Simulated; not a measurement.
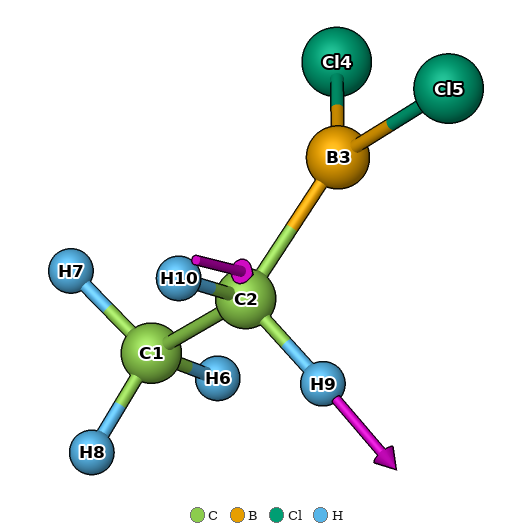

The arrows show one normal mode. Harmonic vibrations computed with RKS PBE0-D4/def2-TZVP at a stationary point of the same level.

> What kind of motion is it?

Mostly out-of-phase stretching of 2 C–H bonds.

> At what wavenumber does it lie?

3052 cm⁻¹; it is mode 21 of 24 counted from the lowest.

Time and hardware: a run of the PBE0-D4/def2-TZVP vibrational analysis behind this (10 atoms in its input) needed 2.4 min of wall time on 4 threads of Arm Neoverse V1. The host was shared with other jobs. The program was a development build.
